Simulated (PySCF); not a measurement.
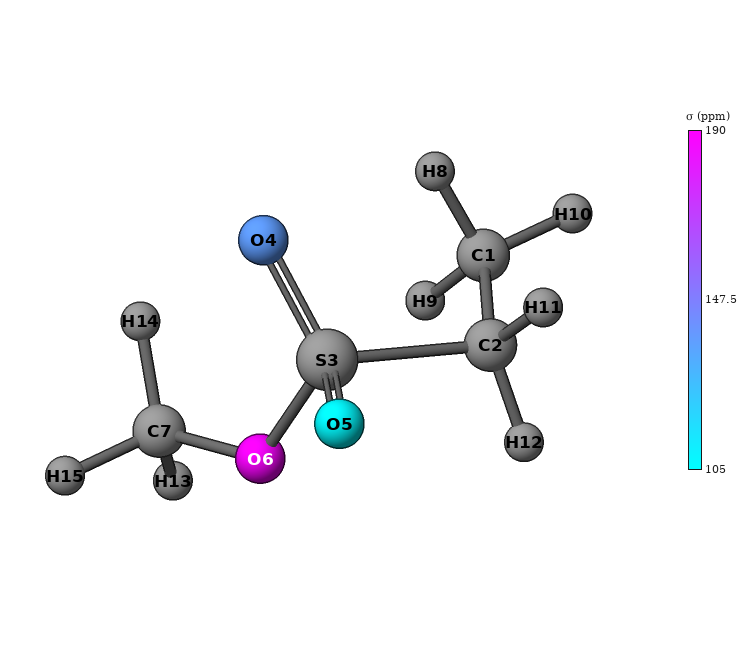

Atoms are coloured by their isotropic NMR shieldings (O only, the others grey). Geometry: a distorted geometry made from a computed GFN2-xTB structure, not a minimum. Method: GIAO PBE0/pcSseg-1 NMR shielding, non-relativistic, gas phase (PySCF 2.14.0).

List the isotropic NMR shieldings of the O atoms.

```json
{"atom": "O4", "σ (ppm)": "137.3"}
{"atom": "O5", "σ (ppm)": "106.7"}
{"atom": "O6", "σ (ppm)": "188.3"}
```

The PBE0/pcSseg-1 NMR shielding run behind this (15 atoms in its input) took 17 s of wall time on one thread (processor not recorded).
